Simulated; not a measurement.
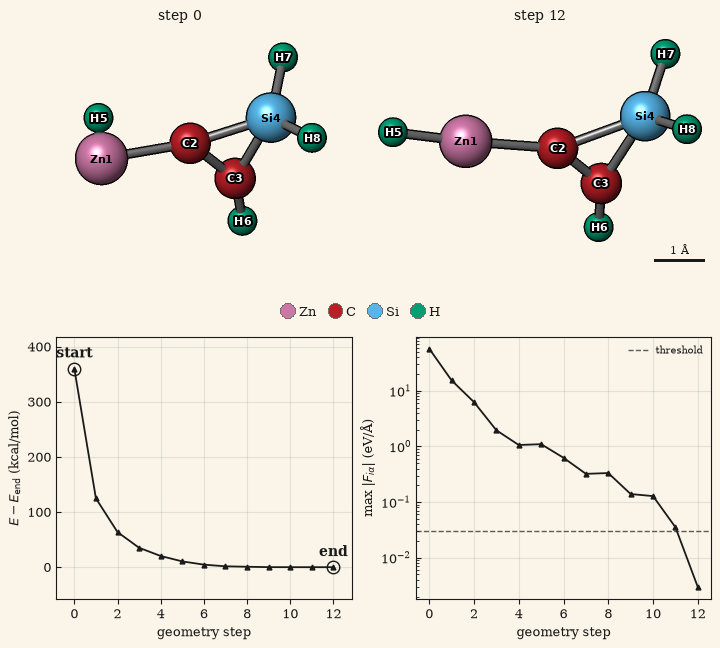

First and last geometry of a relaxation of C2H4SiZn (coarse preliminary run), with the history of the run. A ball-and-stick model, seen from a free direction.

The start comes from a force field.

All numbers below come from an electronic-structure code, RKS PBE-D4/def2-SVP.

Input file:
```yaml
crystal:
  periodic: [false, false, false]
  atoms:
    - {symbol: Zn, position_ang: [-0.062400, 2.189900, -0.941100]}
    - {symbol: C, position_ang: [-0.044400, 0.481800, -0.274400]}
    - {symbol: C, position_ang: [0.775000, -0.091300, 0.740600]}
    - {symbol: Si, position_ang: [-0.246000, -1.180100, 0.035900]}
    - {symbol: H, position_ang: [-0.866400, 2.061800, -1.118900]}
    - {symbol: H, position_ang: [1.602200, 0.067200, 1.476700]}
    - {symbol: H, position_ang: [-1.428200, -1.481700, 0.931200]}
    - {symbol: H, position_ang: [0.362400, -2.104700, -0.905600]}
basis:
  gaussian: {orbitals: def2-SVP}
hamiltonian: {xc: pbe, dispersion: d4}
relax: {f_tol: 0.03, max_steps: 200}
```

Launched with:
```bash
dft run in.yaml --threads 4 --pin off --events-out ev --progress --plain --max-ram 10444MiB
```

**Read the history and describe the run.**

It converged. Over 12 geometry steps the energy falls by 360.4 kcal/mol. The largest force component goes from 57 to 0.003 eV/Å. The largest move after the best rigid fit is that of H5, 1.38 Å. By element the largest moves are H 1.38 Å, Zn 0.36 Å, Si 0.30 Å, C 0.26 Å. Among the contacts that change: Zn1–H5 0.833 → 1.544 Å, C3–Si4 1.651 → 1.825 Å, C2–Si4 1.703 → 1.876 Å, Zn1–C2 1.834 → 1.920 Å. Among the angles between lasting bonds that change: C2–Zn1–H5 86.8° → 176.7°, Zn1–C2–Si4 167.0° → 149.1°, Zn1–C2–C3 129.7° → 144.3°. The run took 15 s on 4 threads of Arm Neoverse V1 (shared host).
